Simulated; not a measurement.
# Monolayer MnCl2 (1H type, a generated structure): what a tunnelling microscope would see, part 2 of 3

Aim: relax monolayer MnCl2 (1H type, a generated structure), then simulate its STM images at several biases.

DFT PBE+D3(BJ), scalar-relativistic, plane waves, PAW. The steps go on from the part before.

## (3) The cell for the images

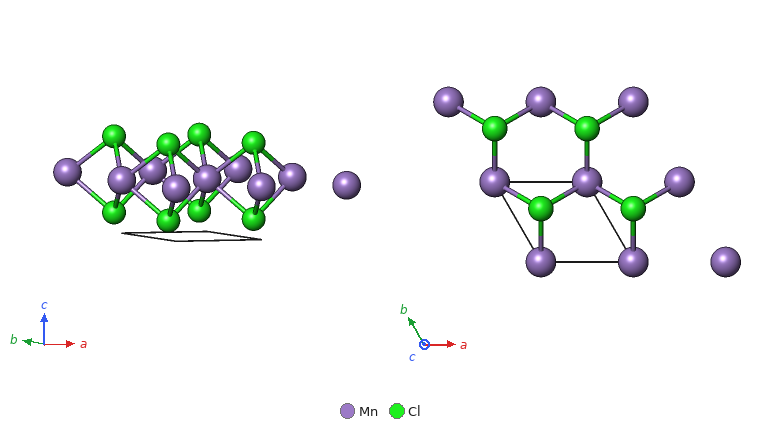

Clean surface before relaxation, seen from the side (left, normal up) and from above (right); manganese light purple, chlorine green. 2×2 surface cells are drawn, with atoms on the cell's edges repeated; the outline under the slab is one cell, and the vacuum is left out.

## (4) Relaxing the atoms

File input.yaml:

```yaml
crystal:
  lattice:
    - [3.5080363229, 0.0, 0.0]
    - [-1.7540181615, 3.0380485731, 0.0]
    - [0.0, 0.0, 20.1177012219]
  atoms:
    - { symbol: Mn, position: [0.0, 0.0, 0.500000004], spin: 4.78 }
    - { symbol: Cl, position: [0.3333333333, 0.6666666667, 0.5774865177], spin: 0.14 }
    - { symbol: Cl, position: [0.3333333333, 0.6666666667, 0.4225134823], spin: 0.14 }
basis:
  ecutwfc: 420.0
  fft_grid_basis: typed
kpoints:
  mp_grid: { grid: [9, 9, 1] }
hamiltonian:
  xc: pbe
  dispersion: d3bj
  pseudopotentials: { kind: paw }
scf:
  occupations: { method: gaussian, width: 0.05 }
output:
  forces: true
  eigenvalues: true
  populations: true
efield:
  axis: 3
  dipole_correction: true
  ramp_width: 0.04
magnetization:
  spin_polarized: true
relax:
  adjacent_minimum: "off"
  f_tol: 0.04
  max_steps: 40
```

Launch:

```sh
> dft run input.yaml --threads 1 --pin off --max-ram 2211MiB --backend cpu --events-out ev --progress --plain --runs-dir out
```

Log:

```text
Warning: RAYON_NUM_THREADS=1 ignored (pool sized by the plan → 1); use --threads N
Engine: dft, aarch64-unknown-linux-gnu
Pseudopotentials: kind: paw
Pseudopotential: Mn, paw, valence charge 15, recommended cutoff 420 eV (normal), Mn.paw
Pseudopotential: Cl, paw, valence charge 7, recommended cutoff 420 eV (normal), Cl.paw
Functional definition: PBE
  parameter kappa = 0.804
  parameter beta = 0.06672455060314922
  exchange = pbe_x(kappa = kappa, mu = beta*pi^2/3)
  correlation = pbe_c(beta = beta)
Crystal: 3 atoms, lattice volume = 214.406 Å³
Basis set: ecut = 420 eV, 4153 PW (Γ), exchange–correlation on 48×48×270 points (8 copies of the dense FFT grid, shifted against one another)
Bands: 22, of which v1, the nominal top of the filled ones, is band 15 counted from 1 (14 counted from 0)
Symmetry: 6 space group operations
k-points: 12 of 81 (time reversal used)
Non-local potential: Mn, projectors of the file, l = 0: 3, l = 1: 2, l = 2: 3, l = 3: 1
Non-local potential: Cl, projectors of the file, l = 0: 2, l = 1: 2, l = 2: 2
PAW form: soft (Blöchl's): semilocal exchange-correlation on the pseudo side does not see the compensation charge
PAW one-centre angular grid: Mn, 590 points (default); XC on 64 Gauss nodes
PAW one-centre angular grid: Cl, 110 points (default); XC on 64 Gauss nodes
Initial density: superposition of atomic densities (neutral atoms: chi_scale 0, normalization atom)
Starting moments: Σ|m| = 5.06 μB on 3 of 3 sites
Initial wavefunctions: pseudopotential atomic-orbital guess
Functional: x = pbe(κ = 0.804, μ = 0.2195149727645171), c = pbe(β = 0.06672455060314922)
iter 1 solved again at ethr=2.05e-3 eV; its pass at ethr=3.10e-3 eV (dr2=5.95e-1 eV) is discarded
SCF iter   1: F=—  HF=-6059.953410 eV  |F-HF|=—  |Δ(HF+E_count)|=         —  Δρ=1.29e-2 (↑1.29e-2 ↓7.21e-3)  dr2=5.90e-1  dr2_m=4.79e-2  M=5.000 μB ∫|m|=5.000 μB  β_m=1.00  ethr=2.05e-3  p=0.000 e·Å  D=8.80e-14 V/Å  ΔV_dip=-0.00 eV  dr2_dipole=5.08e-15  V_vac-E_F(+/−)=5.50/5.50 eV  ⟨swp⟩=1.0  Hψ=3929  notcnv=0
Mixer restart at iter 1: flushing history
efield: sawtooth ramp at fractional position 0.9800 (placed from the atoms, in the widest stretch of the axis that holds none; the zero of the levels goes with the place), width 0.0400; the density the first Hamiltonian is built on has a dipole p = 0.000 e·Å; the dipole correction subtracts the counter field D = 8.80e-14 V/Å, which shifts the + side's vacuum level by -0.00 eV against the − side's; the planar-averaged density in the ramp window peaks in size at 9.6e-8 e/Å³
preconditioner: auto → none  [insulator: Δε(μ)=1.434 eV  Ē_g=10.535 eV  σ=0.050 eV  W_gap=1.00  n_scr=12 (ndim 8)  ℏωp=11.6 eV  f_vac=0.677  D(μ)=0.00/eV (n_scr^D=0)  ε∞_Penn≈2.2]
SCF iter   2: F=—  HF=-6060.559862 eV  |F-HF|=—  |Δ(HF+E_count)|=   6.06e-1  Δρ=5.34e-3 (↑4.16e-3 ↓5.34e-3)  dr2=1.79e-1  dr2_m=2.40e-3  M=5.000 μB ∫|m|=5.001 μB  β_m=1.00  ethr=2.04e-3  p=0.000 e·Å  D=2.78e-8 V/Å  ΔV_dip=-0.00 eV  dr2_dipole=1.68e-11  V_vac-E_F(+/−)=5.34/5.34 eV  ⟨swp⟩=3.0  Hψ=979  notcnv=0  defer=1  κ⁻¹=1.0e0(r=1)
density mixer auto → broyden: gapped, with few screened modes (density of states about μ 0.20 of a free-electron gas's, 12 screened modes)
SCF iter   3: F=—  HF=-6061.025328 eV  |F-HF|=—  |Δ(HF+E_count)|=         —  Δρ=2.27e-3 (↑2.17e-3 ↓2.27e-3)  dr2=3.19e-2  dr2_m=1.12e-4  M=5.000 μB ∫|m|=5.002 μB  β_m=1.00  ethr=6.17e-4  p=0.000 e·Å  D=2.42e-6 V/Å  ΔV_dip=-0.00 eV  dr2_dipole=5.77e-11  V_vac-E_F(+/−)=5.55/5.55 eV  ⟨swp⟩=2.3  Hψ=984  notcnv=0  defer=10  κ⁻¹=1.0e0(r=1)
SCF iter   4: F=—  HF=-6061.152633 eV  |F-HF|=—  |Δ(HF+E_count)|=   1.27e-1  Δρ=1.48e-3 (↑1.48e-3 ↓1.35e-3)  dr2=1.15e-2  dr2_m=4.49e-5  M=5.000 μB ∫|m|=5.002 μB  β_m=1.00  ethr=1.10e-4  p=-0.000 e·Å  D=-2.64e-7 V/Å  ΔV_dip=0.00 eV  dr2_dipole=6.25e-12  V_vac-E_F(+/−)=5.68/5.68 eV  ⟨swp⟩=2.4  Hψ=746  notcnv=0  defer=11  κ⁻¹=2.2e-2(r=2)
SCF iter   5: F=—  HF=-6061.226349 eV  |F-HF|=—  |Δ(HF+E_count)|=   7.37e-2  Δρ=4.96e-4 (↑4.96e-4 ↓4.72e-4)  dr2=1.22e-3  dr2_m=5.75e-6  M=5.000 μB ∫|m|=5.002 μB  β_m=1.00  ethr=3.96e-5  p=0.000 e·Å  D=2.06e-6 V/Å  ΔV_dip=-0.00 eV  dr2_dipole=2.84e-11  V_vac-E_F(+/−)=5.85/5.85 eV  ⟨swp⟩=2.5  Hψ=886  notcnv=0  defer=12  κ⁻¹=1.9e-3(r=3)
SCF iter   6: F=—  HF=-6061.231424 eV  |F-HF|=—  |Δ(HF+E_count)|=   5.07e-3  Δρ=1.24e-4 (↑1.24e-4 ↓1.24e-4)  dr2=7.68e-5  dr2_m=1.33e-6  M=5.000 μB ∫|m|=5.002 μB  β_m=1.00  ethr=4.22e-6  p=-0.000 e·Å  D=-1.61e-6 V/Å  ΔV_dip=0.00 eV  dr2_dipole=3.77e-11  V_vac-E_F(+/−)=5.90/5.90 eV  ⟨swp⟩=2.7  Hψ=787  notcnv=0  defer=12  κ⁻¹=3.2e-4(r=4)
SCF iter   7: F=—  HF=-6061.231467 eV  |F-HF|=—  |Δ(HF+E_count)|=   4.33e-5  Δρ=6.57e-5 (↑6.50e-5 ↓6.57e-5)  dr2=2.28e-5  dr2_m=3.27e-8  M=5.000 μB ∫|m|=5.002 μB  β_m=1.00  ethr=2.65e-7  p=0.000 e·Å  D=1.34e-6 V/Å  ΔV_dip=-0.00 eV  dr2_dipole=1.50e-11  V_vac-E_F(+/−)=5.90/5.90 eV  ⟨swp⟩=2.3  Hψ=734  notcnv=0  defer=12  κ⁻¹=6.2e-5(r=5)
SCF iter   8: F=-6061.231497 eV  HF=-6061.231497 eV  |F-HF|=4.81e-7  |Δ(HF+E_count)|=   2.97e-5  Δρ=1.85e-5 (↑1.79e-5 ↓1.85e-5)  dr2=2.79e-6  dr2_m=3.34e-8  M=5.000 μB ∫|m|=5.002 μB  ethr=7.88e-8  p=-0.000 e·Å  D=-6.71e-7 V/Å  ΔV_dip=0.00 eV  dr2_dipole=7.72e-12  V_vac-E_F(+/−)=5.89/5.89 eV  ⟨swp⟩=7.5  Hψ=2631  notcnv=0
SCF 1 converged in 8 iterations: F = -6061.231497 eV  dr2 = 2.79e-6
relax step   1: F+E_penalty+E_count = -6061.23149704 eV  Δ(F+E_penalty+E_count) = +0.000e0 eV  max|allowed force component| = 1.165e-3 eV/Å  Δτ_max = 0.0000 Å  (8 SCF iters, dr2 threshold 4.00e-5 eV, accepted)
Initial density: handed on by an earlier stage of this run
Starting moments: Σ|m| = 5.06 μB on 3 of 3 sites; this step starts from the density that it was given
Initial wavefunctions: those handed on with the density
iter 1 solved again at ethr=4.46e-9 eV; its pass at ethr=3.10e-3 eV (dr2=1.29e-6 eV) is discarded
SCF iter   1: F=—  HF=-6061.231494 eV  |F-HF|=—  |Δ(HF+E_count)|=         —  Δρ=1.85e-5 (↑1.72e-5 ↓1.85e-5)  dr2=1.29e-6  dr2_m=4.67e-8  M=5.000 μB ∫|m|=5.002 μB  β_m=1.00  ethr=4.46e-9  p=-0.000 e·Å  D=-6.71e-7 V/Å  ΔV_dip=0.00 eV  dr2_dipole=5.51e-12  V_vac-E_F(+/−)=5.89/5.89 eV  ⟨swp⟩=1.0  Hψ=1632  notcnv=0
efield: sawtooth ramp at fractional position 0.9800 (handed on by an earlier solve), width 0.0400; the density the first Hamiltonian is built on has a dipole p = -0.000 e·Å; the dipole correction subtracts the counter field D = -6.71e-7 V/Å, which shifts the + side's vacuum level by +0.00 eV against the − side's; the planar-averaged density in the ramp window peaks in size at 8.0e-8 e/Å³
preconditioner: auto → none  [insulator: Δε(μ)=1.620 eV  Ē_g=10.670 eV  σ=0.050 eV  W_gap=1.00  n_scr=12 (ndim 8)  ℏωp=11.6 eV  f_vac=0.682  D(μ)=0.00/eV (n_scr^D=0)  ε∞_Penn≈2.2]
SCF iter   2: F=—  HF=-6061.231496 eV  |F-HF|=—  |Δ(HF+E_count)|=   1.72e-6  Δρ=1.13e-5 (↑1.11e-5 ↓1.13e-5)  dr2=6.14e-7  dr2_m=1.43e-9  M=5.000 μB ∫|m|=5.002 μB  β_m=1.00  ethr=4.46e-9  p=0.000 e·Å  D=2.44e-7 V/Å  ΔV_dip=-0.00 eV  dr2_dipole=4.47e-13  V_vac-E_F(+/−)=5.89/5.89 eV  ⟨swp⟩=1.7  Hψ=665  notcnv=0  κ⁻¹=1.0e0(r=1)
density mixer auto → broyden: gapped, with few screened modes (density of states about μ 0.17 of a free-electron gas's, 12 screened modes)
SCF iter   3: F=—  HF=-6061.231498 eV  |F-HF|=—  |Δ(HF+E_count)|=   1.77e-6  Δρ=5.62e-6 (↑5.23e-6 ↓5.62e-6)  dr2=1.57e-7  dr2_m=7.87e-9  M=5.000 μB ∫|m|=5.002 μB  β_m=1.00  ethr=2.12e-9  p=-0.000 e·Å  D=-2.41e-7 V/Å  ΔV_dip=0.00 eV  dr2_dipole=7.66e-13  V_vac-E_F(+/−)=5.89/5.89 eV  ⟨swp⟩=2.4  Hψ=812  notcnv=0  κ⁻¹=1.0e-1(r=2)
SCF iter   4: F=—  HF=-6061.231498 eV  |F-HF|=—  |Δ(HF+E_count)|=   6.89e-7  Δρ=1.21e-6 (↑1.21e-6 ↓1.05e-6)  dr2=8.46e-9  dr2_m=1.93e-10  M=5.000 μB ∫|m|=5.002 μB  β_m=1.00  ethr=5.43e-10  p=0.000 e·Å  D=4.57e-7 V/Å  ΔV_dip=-0.00 eV  dr2_dipole=1.89e-12  V_vac-E_F(+/−)=5.89/5.89 eV  ⟨swp⟩=2.1  Hψ=758  notcnv=0  κ⁻¹=1.0e-2(r=3)
SCF iter   5: F=-6061.231498 eV  HF=-6061.231498 eV  |F-HF|=2.85e-8  |Δ(HF+E_count)|=   8.53e-8  Δρ=2.46e-6 (↑7.19e-7 ↓2.46e-6)  dr2=4.01e-8  dr2_m=1.78e-9  M=5.000 μB ∫|m|=5.002 μB  ethr=2.92e-11  p=-0.000 e·Å  D=-2.26e-7 V/Å  ΔV_dip=0.00 eV  dr2_dipole=9.88e-13  V_vac-E_F(+/−)=5.89/5.89 eV  ⟨swp⟩=4.8  Hψ=2069  notcnv=0
SCF 2 converged in 5 iterations: F = -6061.231498 eV  dr2 = 4.01e-8
relax step   2: F+E_penalty+E_count = -6061.23149830 eV  Δ(F+E_penalty+E_count) = -1.261e-6 eV  max|allowed force component| = 8.218e-4 eV/Å  Δτ_max = 0.0000 Å  (5 SCF iters, accepted)
SCF converged after 5 iterations
Stability not checked: this state was not tested for a lower state beside it, because the mixer in use, unlike msr1, does not test its closes by its own steps (another_mixer; see scf.mixing.algorithm and scf.lower_state_search)
Magnetization: 5.0000 μB (17.0000 up, 12.0000 down)
Absolute magnetization: 5.0018 μB (∫|ρ↑−ρ↓|, with the PAW one-centre terms)
Spin contamination: 0.0064 ħ² per cell (⟨S²⟩ above its minimum at these occupations)
Per-site moments (μB) at R_I (Å): [(4.344312369296065, 1.0542681149321491), (0.12927625955552433, 1.0542681149321491), (0.1292762086701768, 1.0542681554241895)]
Free energy (F): -6061.231498 eV
Harris-Foulkes:  -6061.231498 eV  (|F-HF|=2.85e-8)
Internal energy: -6061.231498 eV  (E = F + TS)
E sigma→0 (E₀):  -6061.231498 eV
Fermi energy:    -2.283903 eV
Dipole field:    D = 0.000001 V/Å  (p = 0.000001 e·Å, saw-weighted, corrected)
Work function:   Φ+ = 5.8877 eV   Φ− = 5.8877 eV
Levels:          The Fermi level and band energies are counted from a zero that moves with the ramp; work functions are not
--- Per-component energies (eV) ---
  E_band       = -630.573198
  E_kinetic    = 620.695487
  E_local      = -18058.716718  (includes V_loc(G=0)·N_el)
  E_nonlocal   = 311.253900
  E_hartree    = 8592.792392
  E_xc         = -324.296200
  E_vxc        = -384.638974  (∫ρ·V_xc dr)
  E_paw        = -2626.730490  (= ΣΔE_a)
  E_vpaw       = -304.734995  (= ΣTr[D̂ρ^β])
  E_aug_tail   = 0.000170  (compensation charges beyond the density's cutoff)
  E_efield     = 0.000000  (sawtooth field / dipole correction)
  E_vefield    = 0.000000  (∫n·V_field dr)
  E_ewald      = 5424.354344
  E_disp       = -0.584383  (pairwise vdW)
  E_smearing   = -0.000000  (= −TS)
  E_closure    = 0.000000  (closes the sum)
  Σ components = -6061.231498   (vs F -6061.231498, Δ=0.00e0)
--- Forces (eV/Å), atoms counted from 1 ---
  atom   1  Mn     0.00000000     0.00000000     0.00000184
  atom   2  Cl     0.00000000    -0.00000000    -0.00082195
  atom   3  Cl     0.00000000    -0.00000000     0.00081969
  max |Σ_I F_I| component: 4.21e-7 eV/Å
--- Band table (eV; the first three rows and the last of 24) ---
  k-point 0 ↑: bands = ["-83.8574", "-52.6439", "-52.6439", "-52.5439", "-18.3726", "-17.7586", "-8.1715", "-6.2734", "-6.2734", "-5.7214", "-5.7214", "-5.2280", "-4.7142", "-3.5308", "-3.5308", "-3.4982", "-3.4982", "0.1725", "2.8908", "3.2486", "3.8950", "4.1032"]
  k-point 1 ↑: bands = ["-83.8573", "-52.6453", "-52.6442", "-52.5437", "-18.3047", "-17.7104", "-8.0671", "-6.4962", "-6.2216", "-5.9423", "-5.8265", "-5.1407", "-4.8023", "-3.7090", "-3.6624", "-3.6404", "-3.4300", "0.6032", "3.2144", "3.4075", "4.2670", "4.2718"]
  k-point 2 ↑: bands = ["-83.8571", "-52.6487", "-52.6451", "-52.5433", "-18.1257", "-17.5839", "-7.8023", "-7.0617", "-6.3925", "-6.0802", "-6.0626", "-5.2475", "-5.0036", "-3.9485", "-3.9109", "-3.7021", "-3.2874", "1.3791", "3.6722", "3.8848", "4.4459", "4.9273"]
  k-point 11 ↓: bands = ["-79.0110", "-47.9052", "-47.9036", "-47.7793", "-17.4827", "-17.0781", "-7.0455", "-6.7995", "-6.6469", "-6.6034", "-6.2231", "-4.8426", "-1.1143", "-0.3974", "0.0482", "0.1538", "0.1945", "3.3846", "3.7941", "6.8096", "6.9636", "7.1158"]
--- Relaxed structure (2 steps of the walk, 2 accepted, 0 SCFs on fresh bases) ---
  F+E_penalty+E_count = -6061.23149830 eV   max|allowed force component| = 8.218e-4 eV/Å
  atoms:
    - { symbol: Mn, position: [0.0, -2.8783559898885975e-17, 0.5000000040000001] }
    - { symbol: Cl, position: [0.33333333333333337, 0.6666666666666666, 0.5774865177000001] }
    - { symbol: Cl, position: [0.33333333333333337, 0.6666666666666666, 0.4225134823000001] }
--- Löwdin populations: 3 sites ---
  site symbol       q [e]    m [muB]
     0     Mn     13.8854     4.6148
     1     Cl      7.4745     0.1762
     2     Cl      7.4745     0.1762
  spilling = 0.005713 (of n_electrons = 29.000000)
```

Wall time 39 s (1 thread of Arm Neoverse N1, shared host); peak memory 0.44 GiB.

Relaxation path:

```
step  energy from step 1 (eV/cell)  largest force component (eV/Å)
   1                        0.0000                          0.0012
   2                        0.0000                          0.0008
```

Step 1 is the start.

From the log: gap on the mesh 1.62 eV.

(Part 2 of 3 ends here.)
